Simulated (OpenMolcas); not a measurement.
# the pair S···S32−, step by step

Wanted: the energy (UHF/STO-3G), then a single-point energy (CASSCF(2,2)/STO-3G), then a single-point energy (CASPT2(2,2)/STO-3G), then a single-point energy (SC-NEVPT2(2,2)/STO-3G), then the energy (MRCI(2,2)/STO-3G) of the pair S···S32−. 

The results are computed with OpenMolcas 26.06.

3 further runs of the same task are left out: 1 for a known fault of the program, 2 that didn't finish.

## (1) The structure to begin with

[S4]2−: 4 atoms, total charge -2, spin state singlet. The S1–S2 distance was set to 3.489 Å, away from the relaxed value.

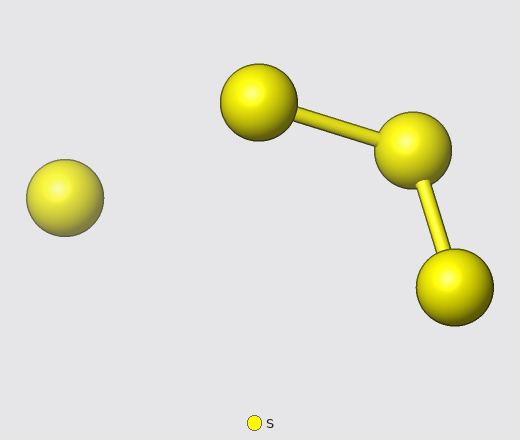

The structure, seen from a chosen angle (sulfur yellow).

## (2) The energy at UHF/STO-3G (run 1)

step1.input

```
&GATEWAY
 BasLib=$CurrDir
 Coord
 4
 angstrom
 S       -2.839890       0.841953       2.184751
 S        0.409070       0.724090       0.917360
 S        0.447450       0.225710      -1.132780
 S        0.590950      -1.741240      -1.426160
 Basis=STO-3G
 Group=NoSym

&SEWARD

&SCF
 UHF
 Charge=-2
 Scramble=0.25
 PrOrbitals=1 1
```

The basis set STO-3G is read from a file made from the Basis Set Exchange's data (not shown).

On the command line:

```sh
$ export MOLCAS_MEM=1860
$ pymolcas step1.input > step1.log
```

What it wrote:

```text
--- Start Module: gateway ---
[...]
--- Stop Module: gateway /rc=_RC_ALL_IS_WELL_ ---
--- Start Module: seward ---
[...]
      Basis functions           36
--- Stop Module: seward /rc=_RC_ALL_IS_WELL_ ---
--- Start Module: scf ---
[...]
       Convergence after 114 Iterations
[...]
::    Total SCF energy                              -1572.1031716497
[...]
      Total spin, S                                     0.6141738534
[...]
      Total electronic charge=   66.000000
      Total            charge=   -2.000000
[...]
      Dipole Moment (debye):
      Origin of the operator (angstrom)=   -0.3481    0.0126    0.1358
                   X=  7.2524E+00               Y=  7.0409E-01               Z= -3.9928E+00           Total=  8.3088E+00
      Center of Charge (angstrom)
[...]
--- Stop Module: scf /rc=_RC_ALL_IS_WELL_ ---
[...]
```

Run time: 4.5 s. Hardware: 1 thread of Arm Neoverse V2, shared host; peak memory 0.37 GiB.

## (3) The energy at CASSCF(2,2)/STO-3G (run 2)

step2.input

```
* S4 CASSCF

&GATEWAY
  BasLib = $CurrDir
  Coord
  4
  angstrom
  S       -2.839890       0.841953       2.184751
  S        0.409070       0.724090       0.917360
  S        0.447450       0.225710      -1.132780
  S        0.590950      -1.741240      -1.426160
  Basis = STO-3G
  Group = NoSym

&SEWARD

&RASSCF
  FileOrb = $CurrDir/step1.UnaOrb
  Spin = 1
  Nactel = 2 0 0
  Inactive = 32
  Ras2 = 2
  OrbListing = Nothing
  OrbAppear = Compact
```

The basis set STO-3G is read from a file made from the Basis Set Exchange's data (not shown).

On the command line:

```sh
$ export MOLCAS_MEM=1860
$ pymolcas step2.input > step2.log
```

What it wrote:

```text
--- Start Module: gateway ---
[...]
--- Stop Module: gateway /rc=_RC_ALL_IS_WELL_ ---
--- Start Module: seward ---
[...]
      Basis functions           36
--- Stop Module: seward /rc=_RC_ALL_IS_WELL_ ---
--- Start Module: rasscf ---
[...]
      Number of active orbitals                  2
[...]
      Spin quantum number                      0.0
[...]
      Active orbitals                            2
[...]
      Number of CSFs                             3
[...]
      Number of root(s) required                 1
[...]
      Convergence after 25 iterations
[...]
      printout of CI-coefficients larger than  0.05 for root  1
      energy=   -1572.104941
      conf/sym  11     Coeff  Weight
             1  20  -0.80823 0.65324
             3  02   0.58886 0.34676
      Natural orbitals and occupation numbers for root  1
      sym 1:   1.306476   0.693524
      ************************************************************************************************************************
      *                                                    Final results                                                     *
[...]
::    RASSCF root number  1 Total energy:  -1572.10494104
[...]
      Total electronic charge=   66.000000
      Total            charge=   -2.000000
[...]
      Dipole Moment (debye):
      Origin of the operator (angstrom)=   -0.3481    0.0126    0.1358
                   X=  7.1113E+00               Y=  7.3386E-01               Z= -3.9139E+00           Total=  8.1503E+00
      Center of Charge (angstrom)
[...]
--- Stop Module: rasscf /rc=_RC_ALL_IS_WELL_ ---
[...]
```

Run time: 2.1 s. Hardware: 1 thread of Arm Neoverse V2, shared host; peak memory 0.37 GiB.

## (4) A single-point energy at CASPT2(2,2)/STO-3G (run 3)

step3.input

```
>>> EXPORT MOLCAS_PRINT=2

&GATEWAY
  BASLIB
  $CurrDir
  COORD
  4
  angstrom
  S       -2.839890       0.841953       2.184751
  S        0.409070       0.724090       0.917360
  S        0.447450       0.225710      -1.132780
  S        0.590950      -1.741240      -1.426160
  BASIS
  STO-3G
  GROUP
  NoSym

&SEWARD

&RASSCF
  FILEORB
  $CurrDir/step2.RasOrb
  SPIN
  1
  NACTEL
  2 0 0
  INACTIVE
  32
  RAS2
  2
  ORBLISTING
  Nothing
  ORBAPPEAR
  Compact

&CASPT2
  IMAGINARY
  0.1
  FROZEN
  20
```

The basis set STO-3G is read from a file made from the Basis Set Exchange's data (not shown).

On the command line:

```sh
$ export MOLCAS_MEM=1860
$ pymolcas step3.input > step3.log
```

What it wrote:

```text
--- Start Module: gateway ---
[...]
--- Stop Module: gateway /rc=_RC_ALL_IS_WELL_ ---
[...]
      Basis functions           36
[...]
--- Start Module: rasscf ---
[...]
      Number of active orbitals                  2
[...]
      Spin quantum number                      0.0
[...]
      Active orbitals                            2
[...]
      Number of CSFs                             3
[...]
      Number of root(s) required                 1
[...]
      Convergence after  4 iterations
[...]
      printout of CI-coefficients larger than  0.05 for root  1
      energy=   -1572.104941
      conf/sym  11     Coeff  Weight
             1  20  -0.80823 0.65324
             3  02   0.58887 0.34676
      Natural orbitals and occupation numbers for root  1
      sym 1:   1.306476   0.693524
      ************************************************************************************************************************
      *                                                    Final results                                                     *
[...]
::    RASSCF root number  1 Total energy:  -1572.10494104
[...]
      Total electronic charge=   66.000000
      Total            charge=   -2.000000
[...]
      Dipole Moment (debye):
      Origin of the operator (angstrom)=   -0.3481    0.0126    0.1358
                   X=  7.1113E+00               Y=  7.3386E-01               Z= -3.9139E+00           Total=  8.1503E+00
      Center of Charge (angstrom)
[...]
--- Stop Module: rasscf /rc=_RC_ALL_IS_WELL_ ---
--- Start Module: caspt2 ---
[...]
 ###    WARNING: User changed nr of frozen orbitals.                         ###
 ###############################################################################
[...]
      E2 (Variational):          -0.0459488547
      Total energy:           -1572.1508898955
[...]
      Reference weight:           0.96691
[...]
::    CASPT2 Root  1     Total energy:  -1572.15088990
[...]
--- Stop Module: caspt2 /rc=_RC_ALL_IS_WELL_ ---
[...]
```

It took 1.6 s on 1 thread of Arm Neoverse V2, shared host; peak memory 0.37 GiB.

## (5) A single-point energy at SC-NEVPT2(2,2)/STO-3G (run 4)

step4.inp

```
>>> EXPORT MOLCAS_PRINT=2
&GATEWAY
BasLib=$CurrDir
Coord
4
angstrom
S       -2.839890       0.841953       2.184751
S        0.409070       0.724090       0.917360
S        0.447450       0.225710      -1.132780
S        0.590950      -1.741240      -1.426160
Basis=STO-3G
Group=NoSym
&SEWARD
&RASSCF
FileOrb=$CurrDir/step2.RasOrb
Spin=1
Nactel=2 0 0
Inactive=32
Ras2=2
OrbListing=Nothing
OrbAppear=Compact
&CASPT2
SC-NEVPT2
Frozen=20
```

The basis set STO-3G is read from a file made from the Basis Set Exchange's data (not shown).

On the command line:

```sh
$ export MOLCAS_MEM=1860
$ pymolcas step4.inp > step4.log
```

What it wrote:

```text
--- Start Module: gateway ---
[...]
--- Stop Module: gateway /rc=_RC_ALL_IS_WELL_ ---
[...]
      Basis functions           36
[...]
--- Start Module: rasscf ---
[...]
      Number of active orbitals                  2
[...]
      Spin quantum number                      0.0
[...]
      Active orbitals                            2
[...]
      Number of CSFs                             3
[...]
      Number of root(s) required                 1
[...]
      Convergence after  4 iterations
[...]
      printout of CI-coefficients larger than  0.05 for root  1
      energy=   -1572.104941
      conf/sym  11     Coeff  Weight
             1  20  -0.80823 0.65324
             3  02   0.58887 0.34676
      Natural orbitals and occupation numbers for root  1
      sym 1:   1.306476   0.693524
      ************************************************************************************************************************
      *                                                    Final results                                                     *
[...]
::    RASSCF root number  1 Total energy:  -1572.10494104
[...]
      Total electronic charge=   66.000000
      Total            charge=   -2.000000
[...]
      Dipole Moment (debye):
      Origin of the operator (angstrom)=   -0.3481    0.0126    0.1358
                   X=  7.1113E+00               Y=  7.3386E-01               Z= -3.9139E+00           Total=  8.1503E+00
      Center of Charge (angstrom)
[...]
--- Stop Module: rasscf /rc=_RC_ALL_IS_WELL_ ---
--- Start Module: caspt2 ---
[...]
 ###    WARNING: User changed nr of frozen orbitals.                         ###
 ###############################################################################
[...]
      E2 (Variational):          -0.0448522571
[...]
      E2 (Variational):          -0.0448288578
      Total energy:           -1572.1497698986
[...]
      Reference weight:           0.96887
[...]
::    SC-NEVPT2 Root  1     Total energy:  -1572.14976990
[...]
--- Stop Module: caspt2 /rc=_RC_ALL_IS_WELL_ ---
[...]
```

Wall time 1.6 s (1 thread of Arm Neoverse V2, shared host); peak memory 0.37 GiB.

## (6) A single-point energy at MRCI(2,2)/STO-3G (run 5)

step5.input

```
&GATEWAY
  BasLib
  $CurrDir
  Coord
  4
  angstrom
  S       -2.839890       0.841953       2.184751
  S        0.409070       0.724090       0.917360
  S        0.447450       0.225710      -1.132780
  S        0.590950      -1.741240      -1.426160
  Basis
  STO-3G
  Group
  NoSym

&SEWARD

&RASSCF
  FileOrb
  $CurrDir/step2.RasOrb
  Spin
  1
  Nactel
  2 0 0
  Inactive
  32
  Ras2
  2
  OrbListing
  Nothing
  OrbAppear
  Compact

&MOTRA
  LumOrb
  Frozen
  20

&GUGA
  Electrons
  26
  Spin
  1
  Inactive
  12
  Active
  2
  CIAll
  1

&MRCI
  SDCI
```

The basis set STO-3G is read from a file made from the Basis Set Exchange's data (not shown).

On the command line:

```sh
$ export MOLCAS_MEM=1860
$ pymolcas step5.input > step5.log
```

What it wrote:

```text
--- Start Module: gateway ---
[...]
--- Stop Module: gateway /rc=_RC_ALL_IS_WELL_ ---
[...]
      Basis functions           36
[...]
      Number of active orbitals                  2
[...]
      Spin quantum number                      0.0
[...]
      Active orbitals                            2
[...]
      Number of CSFs                             3
[...]
      Number of root(s) required                 1
[...]
      Convergence after  4 iterations
[...]
      printout of CI-coefficients larger than  0.05 for root  1
      energy=   -1572.104941
      conf/sym  11     Coeff  Weight
             1  20  -0.80823 0.65324
             3  02   0.58887 0.34676
      Natural orbitals and occupation numbers for root  1
      sym 1:   1.306476   0.693524
      ************************************************************************************************************************
      *                                                    Final results                                                     *
[...]
::    RASSCF root number  1 Total energy:  -1572.10494104
[...]
      Dipole Moment (debye):
      Origin of the operator (angstrom)=   -0.3481    0.0126    0.1358
                   X=  7.1113E+00               Y=  7.3386E-01               Z= -3.9139E+00           Total=  8.1503E+00
      Center of Charge (angstrom)
[...]
      *** WARNING: Default frozen orbitals is overwritten by user input.
      *** Default values:  20
[...]
--- Start Module: guga ---
[...]
--- Stop Module: guga /rc=_RC_ALL_IS_WELL_ ---
--- Start Module: mrci ---
[...]
       (But an ACPF correction will be computed)
       USE THE DEFAULT ACPF G-VALUE GFAC=   7.6923076923076927E-002
[...]
                      CI ENERGY: -1572.17033457
[...]
                ACPF CORRECTION:    -0.00913885
[...]
      Total electronic charge=   66.000000
      Total            charge=   -2.000000
[...]
     ACPF CORRECTION:     -0.00913885
[...]
  CI State   1     Total energy:  -1572.17033457     QDav:     -0.01001708     QACPF:     -0.00913885
[...]
--- Stop Module: mrci /rc=_RC_ALL_IS_WELL_ ---
[...]
```

It took 2.1 s on 1 thread of Arm Neoverse V2, shared host; peak memory 0.37 GiB.

## (7) Outcome

| quantity | value |
| --- | --- |
| run 1, UHF/STO-3G: total energy | -1572.10317 Eh |
| run 1, UHF/STO-3G: HOMO energy | 9.50 eV |
| run 1, UHF/STO-3G: LUMO energy | 15.61 eV |
| run 1, UHF/STO-3G: HOMO–LUMO gap (to an unbound level, set by the basis) | 6.11 eV |
| run 1, UHF/STO-3G: ⟨S²⟩ | 0.991 |
| run 2, CASSCF(2,2)/STO-3G: total energy | -1572.10494 Eh |
| run 3, CASPT2(2,2)/STO-3G: total energy | -1572.15089 Eh |
| run 4, SC-NEVPT2(2,2)/STO-3G: total energy | -1572.14977 Eh |
| run 5, MRCI(2,2)/STO-3G: total energy | -1572.17033 Eh |

What this shows: ⟨S²⟩ (run 1, UHF/STO-3G) is 0.99 where a pure singlet has 0.00: the reference is spin-contaminated. The HOMO (run 1, UHF/STO-3G) lies at positive energy, 9.50 eV: the electron is unbound at this level or held by a compact basis; values depend on the basis. Mulliken charges (run 3, CASPT2(2,2)/STO-3G) of the CASSCF density run from -0.97 on S1 to -0.18 on S2. Mulliken charges (run 4, SC-NEVPT2(2,2)/STO-3G) of the CASSCF density run from -0.97 on S1 to -0.18 on S2; they depend strongly on the basis. Mulliken charges (run 5, MRCI(2,2)/STO-3G) of the CASSCF density run from -0.97 on S1 to -0.18 on S2; they depend strongly on the basis.
